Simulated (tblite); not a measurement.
# Geometry relaxation, with input and output: C$_{5}$H$_{12}$Al$_{2}$O$_{2}$ (part 1 of 2)

System: C$_{5}$H$_{12}$Al$_{2}$O$_{2}$.
Method: GFN2-xTB geometry optimisation, gas phase (tblite 0.8.0).

It belongs to a series of runs on one base structure; here: H on Al replaced by propynyl.

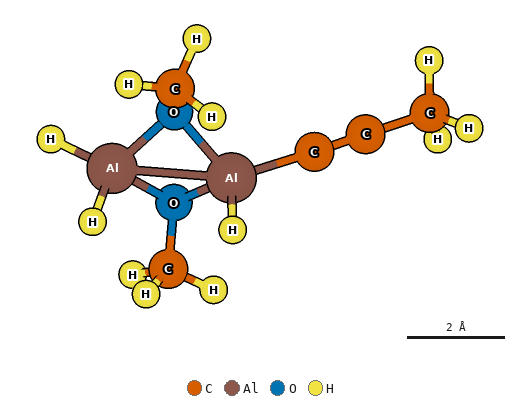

Fig. 1: The starting structure (ball-and-stick view, seen at a tilt). Sticks mark near contacts. Bond lengths as drawn: Al–Al 2.49 Å, Al–C 1.93 Å, Al–H 1.58 to 1.60 Å, Al–O 1.81 to 1.86 Å, C–C 1.20 to 1.49 Å, C–H 1.09 to 1.13 Å and C–O 1.36 to 1.40 Å.

### Input
```
{"job": {"kind": "relax", "xc": "GFN2-xTB", "basis": "xTB"}, "charge": 0, "multiplicity": 1}
C      4.304600    -0.865000    -0.203700
C      2.860200    -0.589500     0.030800
C      1.699700    -0.375300     0.228500
Al    -0.167500     0.017100     0.524400
O     -0.826000     1.459900    -0.409300
C     -0.784400     2.650300     0.251400
Al    -2.390900     0.542500    -0.458800
O     -1.316900    -0.974400    -0.489400
C     -1.885700    -2.073000     0.161100
H      4.373400    -1.919400    -0.529200
H      4.885900    -0.797800     0.748100
H      4.690300    -0.173600    -0.967200
H     -0.640900     0.011200     2.051600
H      0.006200     3.274900    -0.269800
H     -0.329200     2.451900     1.252600
H     -1.699100     3.245200     0.296000
H     -3.263100     0.518200     0.858300
H     -3.285200     0.742700    -1.755100
H     -1.122800    -2.790200     0.459200
H     -2.527600    -2.560100    -0.608000
H     -2.589800    -1.778600     0.982800
```

The first line tells a small driver script what to run in tblite; the rest is the geometry in Å.

Hardware: 1 CPU thread, shared host.

Command:
```bash
OMP_NUM_THREADS=1 python <driver script> task.json out
```

### The program's output
```
step      E/eV     max force
  0    -739.33508    3.286
  1    -739.56544    5.070
  2    -739.78725    1.684
  3    -739.89418    0.839
  4    -739.97072    0.581
  5    -740.01011    0.485
  6    -740.05012    0.498
  7    -740.08646    0.541
  8    -740.13711    0.524
  9    -740.19067    0.567
 10    -740.24099    0.521
 11    -740.27799    0.440
 12    -740.30535    0.450
 13    -740.33680    0.500
 14    -740.37872    0.426
 15    -740.42412    0.500
 16    -740.46676    0.617
 17    -740.50617    0.502
 18    -740.53717    0.336
 19    -740.56298    0.315
 20    -740.58663    0.350
 21    -740.60441    0.281
 22    -740.61698    0.257
 23    -740.62614    0.224
 24    -740.63398    0.240
 25    -740.64289    0.246
 26    -740.65697    0.213
 27    -740.66569    0.196
 28    -740.67517    0.243
 29    -740.68162    0.204
 30    -740.68684    0.188
 31    -740.69081    0.122
 32    -740.69349    0.096
 33    -740.69544    0.120
 34    -740.69729    0.113
 35    -740.69892    0.096
 36    -740.70019    0.098
 37    -740.70132    0.098
 38    -740.70274    0.090
 39    -740.70462    0.101
 40    -740.70653    0.096
 41    -740.70789    0.075
 42    -740.70875    0.068
 43    -740.70949    0.061
 44    -740.71038    0.068
 45    -740.71146    0.065
 46    -740.71264    0.081
 47    -740.71406    0.098
 48    -740.71569    0.091
 49    -740.71738    0.111
 50    -740.71895    0.093
 51    -740.72046    0.100
 52    -740.72199    0.118
 53    -740.72357    0.096
 54    -740.72528    0.114
 55    -740.72729    0.124
 56    -740.72964    0.134
 57    -740.73219    0.126
 58    -740.73450    0.105
 59    -740.73619    0.099
 60    -740.73732    0.077
 61    -740.73819    0.073
 62    -740.73908    0.073
 63    -740.74008    0.084
 64    -740.74100    0.081
 65    -740.74166    0.106
 66    -740.74204    0.109
 67    -740.74252    0.067
 68    -740.74294    0.046
 69    -740.74335    0.046
 70    -740.74367    0.046
 71    -740.74392    0.046
 72    -740.74409    0.036
 73    -740.74423    0.030
 74    -740.74441    0.037
 75    -740.74463    0.053
 76    -740.74488    0.049
 77    -740.74517    0.034
 78    -740.74549    0.041
 79    -740.74585    0.050
 80    -740.74622    0.056
 81    -740.74658    0.053
 82    -740.74690    0.045
 83    -740.74723    0.056
 84    -740.74762    0.071
 85    -740.74807    0.062
 86    -740.74857    0.048
 87    -740.74905    0.051
 88    -740.74941    0.038
 89    -740.74965    0.049
 90    -740.74985    0.043
 91    -740.75005    0.027
 92    -740.75022    0.027
 93    -740.75036    0.029
 94    -740.75049    0.033
 95    -740.75064    0.027
 96    -740.75084    0.029
 97    -740.75102    0.027
 98    -740.75114    0.024
 99    -740.75122    0.022
100    -740.75131    0.025
101    -740.75143    0.031
102    -740.75158    0.029
103    -740.75173    0.035
104    -740.75191    0.037
105    -740.75216    0.047
106    -740.75248    0.083
107    -740.75285    0.050
108    -740.75322    0.045
109    -740.75351    0.036
110    -740.75371    0.027
111    -740.75386    0.024
112    -740.75394    0.020
113    -740.75400    0.017
114    -740.75405    0.019
115    -740.75411    0.021
116    -740.75418    0.019
117    -740.75424    0.027
118    -740.75431    0.027
119    -740.75436    0.017
120    -740.75441    0.017
121    -740.75444    0.017
122    -740.75447    0.013
123    -740.75450    0.012
124    -740.75452    0.010
125    -740.75455    0.016
126    -740.75459    0.019
127    -740.75465    0.021
128    -740.75474    0.023
129    -740.75484    0.025
130    -740.75493    0.021
131    -740.75500    0.021
132    -740.75506    0.018
133    -740.75511    0.017
134    -740.75514    0.012
135    -740.75517    0.018
136    -740.75520    0.018
137    -740.75523    0.013
138    -740.75526    0.013
139    -740.75528    0.013
140    -740.75530    0.018
141    -740.75532    0.017
142    -740.75534    0.012
143    -740.75535    0.009
```

### Trajectory as extended XYZ (Å, eV, eV/Å), 10 of the 144 frames kept, from step=0 to step=143
```
21
Properties=species:S:1:pos:R:3:forces:R:3 step=0 energy=-739.33508
C     4.3046   -0.8650   -0.2037   -0.8110  -0.3340   0.5940
C     2.8602   -0.5895    0.0308    2.9590  -0.3810  -0.3750
C     1.6997   -0.3753    0.2285   -1.7000   0.4260   0.0260
Al   -0.1675    0.0171    0.5244    1.5500  -0.6510   0.9100
O    -0.8260    1.4599   -0.4093   -1.1340  -1.2380  -0.1640
C    -0.7844    2.6503    0.2514    2.6030   1.9770   0.3350
Al   -2.3909    0.5425   -0.4588   -1.9410  -0.0440  -1.2930
O    -1.3169   -0.9744   -0.4894   -0.0530   0.7660   0.7080
C    -1.8857   -2.0730    0.1611   -1.4160  -0.9050  -0.8720
H     4.3734   -1.9194   -0.5292    0.1260   0.5280  -0.1200
H     4.8859   -0.7978    0.7481   -0.4710   0.2250  -0.7260
H     4.6903   -0.1736   -0.9672   -0.0490  -0.3660   0.3630
H    -0.6409    0.0112    2.0516   -0.1200   0.1890  -0.4450
H     0.0062    3.2749   -0.2698   -0.7030  -0.0510   0.3430
H    -0.3292    2.4519    1.2526   -0.6510   0.4540  -0.1260
H    -1.6991    3.2452    0.2960   -0.1340  -0.4420   0.0840
H    -3.2631    0.5182    0.8583    0.3470   0.1250   0.0480
H    -3.2852    0.7427   -1.7551    0.5850  -0.0200   0.3010
H    -1.1228   -2.7902    0.4592   -0.0020   0.1420   0.3430
H    -2.5276   -2.5601   -0.6080    0.1790  -0.1470   0.4170
H    -2.5898   -1.7786    0.9828    0.8370  -0.2540  -0.3490
21
Properties=species:S:1:pos:R:3:forces:R:3 step=16 energy=-740.46676
C     4.3282   -0.8909   -0.2187    0.0830  -0.0220  -0.0140
C     2.9090   -0.5986   -0.0807   -0.0210  -0.0510   0.1450
C     1.7211   -0.3527    0.0308    0.0760  -0.0770  -0.0470
Al   -0.1093   -0.0516    0.6430   -0.1070   0.2590  -0.1480
O    -1.0431    1.4773   -0.0260    0.5240   0.0200   0.3250
C    -0.7113    2.8178    0.2987   -0.0250   0.0210  -0.0070
Al   -2.5150    0.5865   -0.5043   -0.4310   0.0380   0.0440
O    -1.5679   -0.9220   -0.1072    0.0210  -0.3280   0.1520
C    -1.9857   -2.2594    0.1376   -0.0110  -0.1550   0.1150
H     4.5015   -1.9172   -0.5363   -0.2210  -0.0990  -0.2190
H     4.8786   -0.7908    0.7157   -0.2330   0.2220   0.2310
H     4.7886   -0.2185   -0.9406   -0.0520   0.0400  -0.1100
H    -0.4971    0.0412    2.1270    0.1350  -0.0710   0.1830
H    -0.0086    3.2126   -0.4399   -0.0810   0.0620   0.0580
H    -0.2553    2.8791    1.2968    0.0210  -0.2000  -0.2160
H    -1.6211    3.4250    0.3253    0.0680  -0.0450  -0.1610
H    -3.4675    0.7208    0.7076   -0.2110   0.0490   0.0620
H    -3.0478    0.7340   -1.9344    0.1750  -0.0490  -0.1160
H    -1.1161   -2.8642    0.4093    0.0000   0.0000  -0.0720
H    -2.4933   -2.7121   -0.7177    0.1900   0.2180  -0.1940
H    -2.6969   -2.2994    0.9681    0.1010   0.1680  -0.0100
21
Properties=species:S:1:pos:R:3:forces:R:3 step=32 energy=-740.69349
C     4.2265   -0.8744   -0.2352    0.0160   0.0030  -0.0020
C     2.8061   -0.6067   -0.1292   -0.0360  -0.0300   0.0220
C     1.6113   -0.3919   -0.0738   -0.0070  -0.0230   0.0080
Al   -0.0995   -0.0452    0.7678   -0.0670   0.0140   0.0560
O    -1.0179    1.4416    0.1755   -0.0170   0.0340   0.0120
C    -0.6906    2.8136    0.2728    0.0240   0.0170   0.0300
Al   -2.5432    0.5985   -0.3707    0.0190  -0.0540  -0.0230
O    -1.6260   -0.8987    0.1490    0.0950  -0.0150  -0.0070
C    -1.9499   -2.2770    0.1241   -0.0070   0.0210   0.0190
H     4.3996   -1.9015   -0.5561   -0.0280  -0.0120  -0.0550
H     4.7042   -0.7371    0.7351   -0.0230   0.0320   0.0350
H     4.6894   -0.1940   -0.9490    0.0090   0.0040  -0.0460
H    -0.2164   -0.0271    2.3022   -0.0180  -0.0050   0.0640
H    -0.0420    3.1082   -0.5559   -0.0800   0.0140   0.0190
H    -0.1630    2.9983    1.2110    0.0050   0.0030   0.0000
H    -1.6103    3.4035    0.2564    0.0670   0.0320  -0.0510
H    -3.7376    0.8745    0.5768    0.0610   0.0200  -0.0180
H    -2.6437    0.6314   -1.9099   -0.0210   0.0050  -0.0330
H    -1.0534   -2.8637    0.3454   -0.0630   0.0080  -0.0580
H    -2.3418   -2.5468   -0.8598    0.0580  -0.0260   0.0540
H    -2.7107   -2.4886    0.8778    0.0120  -0.0420  -0.0250
21
Properties=species:S:1:pos:R:3:forces:R:3 step=48 energy=-740.71569
C     4.1635   -0.8702   -0.2693    0.0040   0.0000   0.0130
C     2.7473   -0.6239   -0.1106   -0.0640  -0.0020   0.0420
C     1.5582   -0.4198    0.0244   -0.0090  -0.0120   0.0100
Al   -0.1290   -0.0408    0.8915   -0.0500   0.0680   0.0350
O    -0.9928    1.4533    0.2143   -0.0310  -0.0180   0.0170
C    -0.6703    2.8304    0.2707    0.0080   0.0170   0.0010
Al   -2.4819    0.5808   -0.4042    0.0090   0.0250   0.0840
O    -1.5927   -0.9113    0.1762    0.0020   0.0330   0.0210
C    -1.9134   -2.2876    0.1065    0.0130  -0.0360   0.0160
H     4.3365   -1.8930   -0.6018    0.0210  -0.0110  -0.0460
H     4.6519   -0.7272    0.6945    0.0820   0.0020   0.0020
H     4.5901   -0.1755   -0.9914    0.0410  -0.0110  -0.0350
H    -0.2714   -0.0099    2.4292   -0.0470   0.0040  -0.0580
H    -0.0444    3.1071   -0.5799   -0.0120  -0.0080   0.0130
H    -0.1293    3.0538    1.1931    0.0060  -0.0630  -0.0100
H    -1.5875    3.4226    0.2473   -0.0080  -0.0070  -0.0240
H    -3.6738    0.8984    0.5342    0.0100  -0.0010  -0.0360
H    -2.5821    0.5814   -1.9417    0.0230   0.0030  -0.0270
H    -1.0247   -2.8857    0.3138    0.0700   0.0110  -0.0180
H    -2.2873   -2.5330   -0.8892   -0.0150   0.0100   0.0160
H    -2.6758   -2.5329    0.8466   -0.0530  -0.0030  -0.0140
21
Properties=species:S:1:pos:R:3:forces:R:3 step=64 energy=-740.74100
C     4.0896   -0.8741   -0.3397   -0.0210  -0.0050   0.0010
C     2.7041   -0.6471    0.0222   -0.0100   0.0210   0.0140
C     1.5422   -0.4579    0.3211    0.0280   0.0160   0.0030
Al   -0.1967   -0.0152    1.0605   -0.0170   0.0120  -0.0580
O    -0.9804    1.4559    0.2439   -0.0110  -0.0290   0.0040
C    -0.6418    2.8291    0.2665   -0.0110  -0.0150   0.0110
Al   -2.4306    0.5733   -0.4294   -0.0080  -0.0190   0.0280
O    -1.5867   -0.9098    0.2362   -0.0130   0.0280   0.0040
C    -1.8417   -2.2947    0.0915    0.0210   0.0290  -0.0120
H     4.2176   -1.8843   -0.7293    0.0050  -0.0020  -0.0040
H     4.7258   -0.7512    0.5382   -0.0060  -0.0040  -0.0230
H     4.3990   -0.1592   -1.1032    0.0040  -0.0130   0.0080
H    -0.5457    0.0890    2.5509    0.0180   0.0040   0.0790
H    -0.0312    3.0804   -0.6022    0.0260   0.0020   0.0250
H    -0.0844    3.0521    1.1780    0.0320   0.0140  -0.0110
H    -1.5509    3.4329    0.2446   -0.0200  -0.0010   0.0000
H    -3.6698    0.9447    0.4242    0.0060  -0.0150  -0.0590
H    -2.4120    0.5191   -1.9717   -0.0150   0.0100  -0.0080
H    -0.9193   -2.8526    0.2645    0.0050  -0.0120  -0.0010
H    -2.1988   -2.4913   -0.9208   -0.0210  -0.0410   0.0120
H    -2.5974   -2.6222    0.8082    0.0090   0.0190  -0.0120
```
